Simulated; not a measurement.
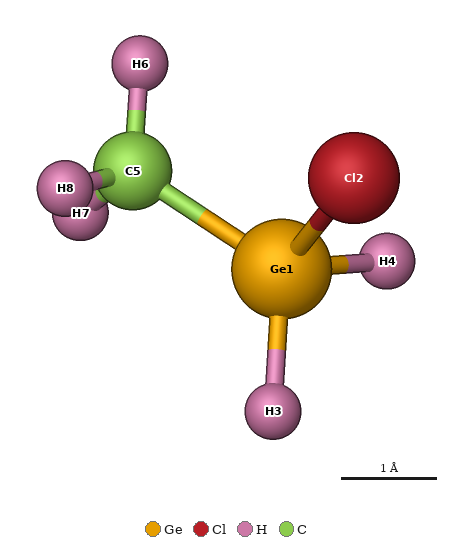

Fig. 1: The structure as given in the input (ball-and-stick view, seen at a tilt; atoms are numbered from 1 in the order of the input). Sticks mark near contacts.

**Molecular dynamics of CH5ClGe (part 1 of 4)**

System: CH5ClGe.
Method: RKS BLYP-D4/def2-SVP.

It belongs to a series of runs on one base structure; here: dynamics from the last frame of an earlier run. Figures and captions count atoms from 1; the log counts them from 0 in places.

## Output
```
Engine: dft, aarch64-unknown-linux-gnu
Functional definition: BLYP
  parameter beta = 0.0042
  parameter a = 0.04918
  parameter b = 0.132
  parameter c = 0.2533
  parameter d = 0.349
  exchange = b88_x(beta = beta)
  correlation = lyp_c(a = a, b = b, c = c, d = d)
994 factors; their error is unknown
mean field evaluation 1: about -70141.6618 eV, gradient 5.7e1 eV
mean field evaluation 2: about -70129.7364 eV, gradient 8.2e1 eV
mean field evaluation 4: about -70148.8959 eV, gradient 3.9e0 eV
mean field evaluation 8: about -70148.9302 eV, gradient 1.9e-1 eV
mean field evaluation 16: about -70148.8735 eV, gradient 7.4e-5 eV
mean field -70148.87354824 eV, -2577.9235542835 hartree, gradient 1.9e-5 eV, S^2 0.000000; 0 other end points of the search recorded, 0 dependent functions left out
the calculation of the forces begins
reference -70148.87386270 eV, -2577.9235658399 hartree; 30, 30 occupied and 59, 59 virtual orbitals, 994 factors
md step     0: t =     0.00 fs  T =   437.5 K  F+E_penalty+E_count = -70149.18999487 eV  E_kin = 0.452410 eV  (27 SCF iters)
these checks for a lower state are left out or cut short: starts, cluster_reference, orbital_swaps, neighbouring_geometries, increment
994 factors; their error is unknown
mean field -70148.85723159 eV, -2577.9229546576 hartree, gradient 1.5e-5 eV, S^2 0.000000; 0 other end points of the search recorded, 0 dependent functions left out
the calculation of the forces begins
reference -70148.85754597 eV, -2577.9229662112 hartree; 30, 30 occupied and 59, 59 virtual orbitals, 994 factors
md step     1: t =     0.25 fs  T =   419.6 K  F+E_penalty+E_count = -70149.17354441 eV  E_kin = 0.433864 eV  (29 SCF iters)
[... from here on the SCF iterations and repeated set-up lines of each step are left out, up to the last step ...]
md step     2: t =     0.50 fs  T =   407.2 K  F+E_penalty+E_count = -70149.15385837 eV  E_kin = 0.421055 eV  (29 SCF iters)
md step     3: t =     0.75 fs  T =   393.5 K  F+E_penalty+E_count = -70149.13147118 eV  E_kin = 0.406887 eV  (29 SCF iters)
md step     4: t =     1.00 fs  T =   384.9 K  F+E_penalty+E_count = -70149.10865399 eV  E_kin = 0.397984 eV  (29 SCF iters)
md step     5: t =     1.25 fs  T =   376.8 K  F+E_penalty+E_count = -70149.08759700 eV  E_kin = 0.389599 eV  (29 SCF iters)
md step     6: t =     1.50 fs  T =   346.9 K  F+E_penalty+E_count = -70149.06874943 eV  E_kin = 0.358710 eV  (29 SCF iters)
md step     7: t =     1.75 fs  T =   319.6 K  F+E_penalty+E_count = -70149.05243055 eV  E_kin = 0.330499 eV  (28 SCF iters)
md step     8: t =     2.00 fs  T =   318.4 K  F+E_penalty+E_count = -70149.03855372 eV  E_kin = 0.329203 eV  (28 SCF iters)
md step     9: t =     2.25 fs  T =   311.7 K  F+E_penalty+E_count = -70149.02701126 eV  E_kin = 0.322348 eV  (28 SCF iters)
md step    10: t =     2.50 fs  T =   303.0 K  F+E_penalty+E_count = -70149.01884262 eV  E_kin = 0.313349 eV  (29 SCF iters)
md step    11: t =     2.75 fs  T =   291.2 K  F+E_penalty+E_count = -70149.01494502 eV  E_kin = 0.301090 eV  (29 SCF iters)
md step    12: t =     3.00 fs  T =   302.1 K  F+E_penalty+E_count = -70149.01521852 eV  E_kin = 0.312410 eV  (28 SCF iters)
md step    13: t =     3.25 fs  T =   315.1 K  F+E_penalty+E_count = -70149.01789454 eV  E_kin = 0.325849 eV  (29 SCF iters)
md step    14: t =     3.50 fs  T =   337.4 K  F+E_penalty+E_count = -70149.02252194 eV  E_kin = 0.348853 eV  (29 SCF iters)
md step    15: t =     3.75 fs  T =   335.0 K  F+E_penalty+E_count = -70149.02959692 eV  E_kin = 0.346374 eV  (28 SCF iters)
md step    16: t =     4.00 fs  T =   357.9 K  F+E_penalty+E_count = -70149.03910918 eV  E_kin = 0.370143 eV  (29 SCF iters)
md step    17: t =     4.25 fs  T =   379.8 K  F+E_penalty+E_count = -70149.05043443 eV  E_kin = 0.392762 eV  (29 SCF iters)
md step    18: t =     4.50 fs  T =   398.0 K  F+E_penalty+E_count = -70149.06320636 eV  E_kin = 0.411570 eV  (28 SCF iters)
md step    19: t =     4.75 fs  T =   401.0 K  F+E_penalty+E_count = -70149.07633718 eV  E_kin = 0.414711 eV  (29 SCF iters)
md step    20: t =     5.00 fs  T =   427.1 K  F+E_penalty+E_count = -70149.08882912 eV  E_kin = 0.441682 eV  (29 SCF iters)
md step    21: t =     5.25 fs  T =   442.9 K  F+E_penalty+E_count = -70149.09992817 eV  E_kin = 0.457959 eV  (29 SCF iters)
md step    22: t =     5.50 fs  T =   458.7 K  F+E_penalty+E_count = -70149.10829620 eV  E_kin = 0.474347 eV  (29 SCF iters)
md step    23: t =     5.75 fs  T =   468.5 K  F+E_penalty+E_count = -70149.11406365 eV  E_kin = 0.484447 eV  (29 SCF iters)
md step    24: t =     6.00 fs  T =   477.9 K  F+E_penalty+E_count = -70149.11637736 eV  E_kin = 0.494149 eV  (29 SCF iters)
md step    25: t =     6.25 fs  T =   497.0 K  F+E_penalty+E_count = -70149.11373423 eV  E_kin = 0.513892 eV  (29 SCF iters)
md step    26: t =     6.50 fs  T =   516.0 K  F+E_penalty+E_count = -70149.10621470 eV  E_kin = 0.533615 eV  (29 SCF iters)
md step    27: t =     6.75 fs  T =   518.3 K  F+E_penalty+E_count = -70149.09398906 eV  E_kin = 0.535942 eV  (29 SCF iters)
md step    28: t =     7.00 fs  T =   480.9 K  F+E_penalty+E_count = -70149.07787366 eV  E_kin = 0.497249 eV  (29 SCF iters)
md step    29: t =     7.25 fs  T =   479.3 K  F+E_penalty+E_count = -70149.05922353 eV  E_kin = 0.495656 eV  (28 SCF iters)
md step    30: t =     7.50 fs  T =   461.8 K  F+E_penalty+E_count = -70149.04092540 eV  E_kin = 0.477501 eV  (28 SCF iters)
md step    31: t =     7.75 fs  T =   456.0 K  F+E_penalty+E_count = -70149.02528812 eV  E_kin = 0.471558 eV  (27 SCF iters)
md step    32: t =     8.00 fs  T =   428.2 K  F+E_penalty+E_count = -70149.01318647 eV  E_kin = 0.442792 eV  (28 SCF iters)
md step    33: t =     8.25 fs  T =   408.3 K  F+E_penalty+E_count = -70149.00658640 eV  E_kin = 0.422179 eV  (28 SCF iters)
md step    34: t =     8.50 fs  T =   417.0 K  F+E_penalty+E_count = -70149.00589757 eV  E_kin = 0.431169 eV  (28 SCF iters)
md step    35: t =     8.75 fs  T =   448.2 K  F+E_penalty+E_count = -70149.01202661 eV  E_kin = 0.463525 eV  (28 SCF iters)
md step    36: t =     9.00 fs  T =   463.2 K  F+E_penalty+E_count = -70149.02507253 eV  E_kin = 0.478956 eV  (28 SCF iters)
md step    37: t =     9.25 fs  T =   505.5 K  F+E_penalty+E_count = -70149.04295126 eV  E_kin = 0.522744 eV  (28 SCF iters)
md step    38: t =     9.50 fs  T =   550.0 K  F+E_penalty+E_count = -70149.06140134 eV  E_kin = 0.568756 eV  (27 SCF iters)
md step    39: t =     9.75 fs  T =   564.7 K  F+E_penalty+E_count = -70149.07798394 eV  E_kin = 0.583936 eV  (28 SCF iters)
md step    40: t =    10.00 fs  T =   581.8 K  F+E_penalty+E_count = -70149.09112706 eV  E_kin = 0.601596 eV  (29 SCF iters)
md step    41: t =    10.25 fs  T =   592.8 K  F+E_penalty+E_count = -70149.09865433 eV  E_kin = 0.613045 eV  (28 SCF iters)
md step    42: t =    10.50 fs  T =   582.0 K  F+E_penalty+E_count = -70149.09916229 eV  E_kin = 0.601784 eV  (29 SCF iters)
md step    43: t =    10.75 fs  T =   559.0 K  F+E_penalty+E_count = -70149.09315656 eV  E_kin = 0.578055 eV  (28 SCF iters)
md step    44: t =    11.00 fs  T =   577.4 K  F+E_penalty+E_count = -70149.08122181 eV  E_kin = 0.597061 eV  (29 SCF iters)
md step    45: t =    11.25 fs  T =   579.5 K  F+E_penalty+E_count = -70149.06424930 eV  E_kin = 0.599222 eV  (28 SCF iters)
md step    46: t =    11.50 fs  T =   561.1 K  F+E_penalty+E_count = -70149.04445780 eV  E_kin = 0.580187 eV  (28 SCF iters)
md step    47: t =    11.75 fs  T =   553.2 K  F+E_penalty+E_count = -70149.02298808 eV  E_kin = 0.572021 eV  (28 SCF iters)
md step    48: t =    12.00 fs  T =   524.4 K  F+E_penalty+E_count = -70149.00090171 eV  E_kin = 0.542270 eV  (28 SCF iters)
md step    49: t =    12.25 fs  T =   484.5 K  F+E_penalty+E_count = -70148.97918433 eV  E_kin = 0.500990 eV  (28 SCF iters)
md step    50: t =    12.50 fs  T =   490.6 K  F+E_penalty+E_count = -70148.95828438 eV  E_kin = 0.507282 eV  (29 SCF iters)
md step    51: t =    12.75 fs  T =   471.7 K  F+E_penalty+E_count = -70148.93854732 eV  E_kin = 0.487753 eV  (28 SCF iters)
md step    52: t =    13.00 fs  T =   452.9 K  F+E_penalty+E_count = -70148.92019941 eV  E_kin = 0.468386 eV  (28 SCF iters)
md step    53: t =    13.25 fs  T =   423.0 K  F+E_penalty+E_count = -70148.90315576 eV  E_kin = 0.437395 eV  (28 SCF iters)
md step    54: t =    13.50 fs  T =   419.7 K  F+E_penalty+E_count = -70148.88841369 eV  E_kin = 0.433989 eV  (27 SCF iters)
md step    55: t =    13.75 fs  T =   394.8 K  F+E_penalty+E_count = -70148.87746151 eV  E_kin = 0.408232 eV  (28 SCF iters)
md step    56: t =    14.00 fs  T =   382.3 K  F+E_penalty+E_count = -70148.86975759 eV  E_kin = 0.395373 eV  (29 SCF iters)
md step    57: t =    14.25 fs  T =   371.0 K  F+E_penalty+E_count = -70148.86483072 eV  E_kin = 0.383618 eV  (28 SCF iters)
md step    58: t =    14.50 fs  T =   377.5 K  F+E_penalty+E_count = -70148.86281883 eV  E_kin = 0.390359 eV  (28 SCF iters)
md step    59: t =    14.75 fs  T =   366.4 K  F+E_penalty+E_count = -70148.86295167 eV  E_kin = 0.378929 eV  (28 SCF iters)
md step    60: t =    15.00 fs  T =   357.9 K  F+E_penalty+E_count = -70148.86474571 eV  E_kin = 0.370129 eV  (28 SCF iters)
md step    61: t =    15.25 fs  T =   353.7 K  F+E_penalty+E_count = -70148.86823239 eV  E_kin = 0.365771 eV  (29 SCF iters)
md step    62: t =    15.50 fs  T =   345.2 K  F+E_penalty+E_count = -70148.87353640 eV  E_kin = 0.356937 eV  (29 SCF iters)
md step    63: t =    15.75 fs  T =   359.8 K  F+E_penalty+E_count = -70148.87946449 eV  E_kin = 0.372036 eV  (28 SCF iters)
md step    64: t =    16.00 fs  T =   357.0 K  F+E_penalty+E_count = -70148.88474512 eV  E_kin = 0.369119 eV  (29 SCF iters)
md step    65: t =    16.25 fs  T =   389.3 K  F+E_penalty+E_count = -70148.88880880 eV  E_kin = 0.402518 eV  (28 SCF iters)
md step    66: t =    16.50 fs  T =   369.3 K  F+E_penalty+E_count = -70148.88949817 eV  E_kin = 0.381877 eV  (28 SCF iters)
md step    67: t =    16.75 fs  T =   352.4 K  F+E_penalty+E_count = -70148.88651513 eV  E_kin = 0.364459 eV  (28 SCF iters)
md step    68: t =    17.00 fs  T =   331.4 K  F+E_penalty+E_count = -70148.88008403 eV  E_kin = 0.342690 eV  (29 SCF iters)
md step    69: t =    17.25 fs  T =   324.2 K  F+E_penalty+E_count = -70148.86937557 eV  E_kin = 0.335201 eV  (28 SCF iters)
md step    70: t =    17.50 fs  T =   301.1 K  F+E_penalty+E_count = -70148.85446549 eV  E_kin = 0.311398 eV  (28 SCF iters)
md step    71: t =    17.75 fs  T =   285.3 K  F+E_penalty+E_count = -70148.83564388 eV  E_kin = 0.295040 eV  (29 SCF iters)
md step    72: t =    18.00 fs  T =   269.8 K  F+E_penalty+E_count = -70148.81439635 eV  E_kin = 0.278999 eV  (29 SCF iters)
md step    73: t =    18.25 fs  T =   261.0 K  F+E_penalty+E_count = -70148.79153540 eV  E_kin = 0.269885 eV  (29 SCF iters)
md step    74: t =    18.50 fs  T =   246.1 K  F+E_penalty+E_count = -70148.76741181 eV  E_kin = 0.254466 eV  (29 SCF iters)
md step    75: t =    18.75 fs  T =   223.1 K  F+E_penalty+E_count = -70148.74421209 eV  E_kin = 0.230751 eV  (29 SCF iters)
md step    76: t =    19.00 fs  T =   196.0 K  F+E_penalty+E_count = -70148.72609242 eV  E_kin = 0.202686 eV  (29 SCF iters)
md step    77: t =    19.25 fs  T =   188.9 K  F+E_penalty+E_count = -70148.71693057 eV  E_kin = 0.195363 eV  (29 SCF iters)
md step    78: t =    19.50 fs  T =   194.9 K  F+E_penalty+E_count = -70148.71944773 eV  E_kin = 0.201539 eV  (26 SCF iters)
md step    79: t =    19.75 fs  T =   190.0 K  F+E_penalty+E_count = -70148.73273812 eV  E_kin = 0.196452 eV  (22 SCF iters)
md step    80: t =    20.00 fs  T =   215.5 K  F+E_penalty+E_count = -70148.75400039 eV  E_kin = 0.222893 eV  (29 SCF iters)
md step    81: t =    20.25 fs  T =   232.8 K  F+E_penalty+E_count = -70148.78206998 eV  E_kin = 0.240780 eV  (29 SCF iters)
md step    82: t =    20.50 fs  T =   260.3 K  F+E_penalty+E_count = -70148.81496237 eV  E_kin = 0.269149 eV  (29 SCF iters)
md step    83: t =    20.75 fs  T =   283.2 K  F+E_penalty+E_count = -70148.84886937 eV  E_kin = 0.292805 eV  (28 SCF iters)
md step    84: t =    21.00 fs  T =   312.7 K  F+E_penalty+E_count = -70148.88188431 eV  E_kin = 0.323390 eV  (29 SCF iters)
md step    85: t =    21.25 fs  T =   333.5 K  F+E_penalty+E_count = -70148.91285350 eV  E_kin = 0.344863 eV  (28 SCF iters)
md step    86: t =    21.50 fs  T =   356.3 K  F+E_penalty+E_count = -70148.93998916 eV  E_kin = 0.368470 eV  (28 SCF iters)
md step    87: t =    21.75 fs  T =   390.8 K  F+E_penalty+E_count = -70148.96258175 eV  E_kin = 0.404155 eV  (29 SCF iters)
md step    88: t =    22.00 fs  T =   411.1 K  F+E_penalty+E_count = -70148.98080207 eV  E_kin = 0.425072 eV  (28 SCF iters)
md step    89: t =    22.25 fs  T =   433.3 K  F+E_penalty+E_count = -70148.99468406 eV  E_kin = 0.448088 eV  (28 SCF iters)
md step    90: t =    22.50 fs  T =   429.5 K  F+E_penalty+E_count = -70149.00424147 eV  E_kin = 0.444159 eV  (28 SCF iters)
md step    91: t =    22.75 fs  T =   434.0 K  F+E_penalty+E_count = -70149.01083888 eV  E_kin = 0.448835 eV  (28 SCF iters)
md step    92: t =    23.00 fs  T =   426.7 K  F+E_penalty+E_count = -70149.01504000 eV  E_kin = 0.441209 eV  (28 SCF iters)
md step    93: t =    23.25 fs  T =   443.5 K  F+E_penalty+E_count = -70149.01736681 eV  E_kin = 0.458578 eV  (27 SCF iters)
md step    94: t =    23.50 fs  T =   436.9 K  F+E_penalty+E_count = -70149.01848048 eV  E_kin = 0.451822 eV  (28 SCF iters)
md step    95: t =    23.75 fs  T =   459.6 K  F+E_penalty+E_count = -70149.01833656 eV  E_kin = 0.475230 eV  (27 SCF iters)
md step    96: t =    24.00 fs  T =   443.3 K  F+E_penalty+E_count = -70149.01857962 eV  E_kin = 0.458388 eV  (28 SCF iters)
md step    97: t =    24.25 fs  T =   437.5 K  F+E_penalty+E_count = -70149.02100815 eV  E_kin = 0.452382 eV  (28 SCF iters)
md step    98: t =    24.50 fs  T =   434.5 K  F+E_penalty+E_count = -70149.02488104 eV  E_kin = 0.449264 eV  (28 SCF iters)
md step    99: t =    24.75 fs  T =   447.5 K  F+E_penalty+E_count = -70149.02921017 eV  E_kin = 0.462779 eV  (28 SCF iters)
these checks for a lower state are left out or cut short: starts, cluster_reference, orbital_swaps, neighbouring_geometries, increment
994 factors; their error is unknown
mean field -70148.72273853 eV, -2577.9180121288 hartree, gradient 1.8e-5 eV, S^2 0.000000; 0 other end points of the search recorded, 0 dependent functions left out
the calculation of the forces begins
reference -70148.72305072 eV, -2577.9180236018 hartree; 30, 30 occupied and 59, 59 virtual orbitals, 994 factors
994 factors; their error is unknown
mean field -70148.72273853 eV, -2577.9180121288 hartree, gradient 1.8e-5 eV, S^2 0.000000; 1 other end points of the search recorded, 0 dependent functions left out
the calculation of the forces begins
reference -70148.72305072 eV, -2577.9180236018 hartree; 30, 30 occupied and 59, 59 virtual orbitals, 994 factors
md step   100: t =    25.00 fs  T =   447.5 K  F+E_penalty+E_count = -70149.03437733 eV  E_kin = 0.462735 eV  (28 SCF iters)
```

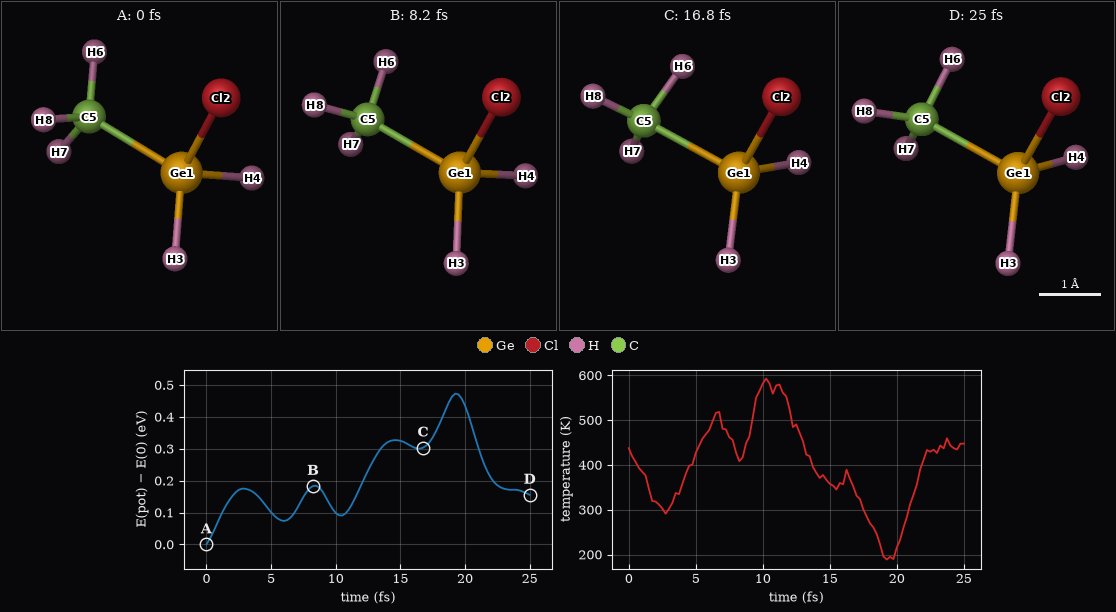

Fig. 2: Frames of the molecular dynamics (ball-and-stick, seen at a tilt) above the curves, on which the letters mark them. The trajectory kept here has 101 frames over 25 fs. The temperature starts at 438 K, ranges from 189 to 593 K and averages 355 K over the second half. The potential energy ends 0.156 eV above its first value. After an unweighted best fit of the last frame on the first, the root-mean-square displacement is 0.26 Å.

```
Total energy: -70149.03468953 eV, -2577.9294761167 hartree
Atom 0 at    -0.119005     0.023971    -0.078833 Å, force     0.644748    -0.482030     0.110433 eV/Å
Atom 1 at     0.412798    -0.038648     2.123480 Å, force    -0.120197     0.070821    -0.757464 eV/Å
Atom 2 at     1.110453     0.653049    -0.878280 Å, force    -0.530149    -0.133414     0.372880 eV/Å
Atom 3 at    -1.490787     0.718637    -0.196363 Å, force     0.042683     0.548907     0.021750 eV/Å
Atom 4 at    -0.704655    -1.801203    -0.591380 Å, force    -1.605036    -0.036281    -1.292336 eV/Å
Atom 5 at    -1.542114    -1.884853     0.174906 Å, force     0.560095    -0.469970    -0.651205 eV/Å
Atom 6 at    -1.238854    -1.764230    -1.671879 Å, force     1.034779     0.053102     2.001225 eV/Å
Atom 7 at    -0.039679    -2.696163    -0.573925 Å, force    -0.026923     0.448865     0.194716 eV/Å
Dipole moment:    -0.127899    -0.096337    -0.444478 e Å
```

## Trajectory as extended XYZ (Å, eV, eV/Å), 89 of the 101 frames kept, from step=0 to step=100
```
8
Properties=species:S:1:pos:R:3:forces:R:3 step=0 time_fs=0.0 energy=-70149.18999 temperature=437.5
Ge   -0.1055    0.0202   -0.0546   -0.9111   0.8483   0.4262
Cl    0.4220   -0.1472    2.0695    0.0892   0.0573   0.2247
H     1.1141    0.6234   -0.7576    0.4053  -0.3010  -0.2976
H    -1.2017    1.1260   -0.2070   -0.0312  -0.0980   0.1336
C    -0.7763   -1.7355   -0.5224   -0.3367  -1.6180  -1.0656
H    -1.6968   -2.1829    0.0087    1.2063   0.8491  -0.1972
H    -1.0097   -1.8209   -1.6271    0.0656   0.3307   0.5301
H     0.1149   -2.4064   -0.4083   -0.4874  -0.0684   0.2459
8
Properties=species:S:1:pos:R:3:forces:R:3 step=1 time_fs=0.2 energy=-70149.17354 temperature=419.6
Ge   -0.1056    0.0197   -0.0546   -0.8948   0.8990   0.4136
Cl    0.4221   -0.1464    2.0700    0.0909   0.0598   0.2135
H     1.1099    0.6312   -0.7618    0.3900  -0.3205  -0.2774
H    -1.2046    1.1238   -0.2089   -0.0265  -0.1113   0.1414
C    -0.7741   -1.7351   -0.5209   -0.4869  -1.6671  -1.4587
H    -1.6998   -2.1813    0.0021    1.2214   0.8438  -0.1551
H    -1.0184   -1.8208   -1.6383    0.1872   0.3650   0.8794
H     0.1138   -2.4104   -0.4115   -0.4814  -0.0687   0.2433
8
Properties=species:S:1:pos:R:3:forces:R:3 step=2 time_fs=0.5 energy=-70149.15386 temperature=407.2
Ge   -0.1057    0.0192   -0.0547   -0.8739   0.9494   0.3982
Cl    0.4221   -0.1456    2.0704    0.0929   0.0622   0.2036
H     1.1059    0.6384   -0.7662    0.3719  -0.3402  -0.2553
H    -1.2077    1.1214   -0.2106   -0.0221  -0.1231   0.1487
C    -0.7719   -1.7347   -0.5195   -0.6135  -1.7085  -1.8092
H    -1.7021   -2.1791   -0.0051    1.2197   0.8307  -0.1044
H    -1.0267   -1.8205   -1.6488    0.3007   0.3951   1.1778
H     0.1123   -2.4147   -0.4145   -0.4756  -0.0656   0.2406
8
Properties=species:S:1:pos:R:3:forces:R:3 step=3 time_fs=0.8 energy=-70149.13147 temperature=393.5
Ge   -0.1059    0.0187   -0.0547   -0.8493   1.0012   0.3794
Cl    0.4222   -0.1448    2.0709    0.0951   0.0646   0.1940
H     1.1020    0.6456   -0.7710    0.3504  -0.3614  -0.2305
H    -1.2109    1.1190   -0.2123   -0.0170  -0.1353   0.1560
C    -0.7696   -1.7342   -0.5182   -0.7302  -1.7411  -2.1167
H    -1.7042   -2.1764   -0.0122    1.2116   0.8147  -0.0533
H    -1.0346   -1.8199   -1.6587    0.4059   0.4200   1.4335
H     0.1104   -2.4193   -0.4173   -0.4665  -0.0628   0.2376
```

Run time: the BLYP-D4/def2-SVP dynamics run behind this (8 atoms in its input) took 2.2 min (wall time) on 2 threads of Arm Neoverse V1, with a peak memory of 0.12 GiB. Command: `dft run input.yaml --threads 2 --pin off --max-ram 3072MiB --backend cpu --events-out ev --progress --plain --runs-dir out`. The host was shared, and the program was a development build.
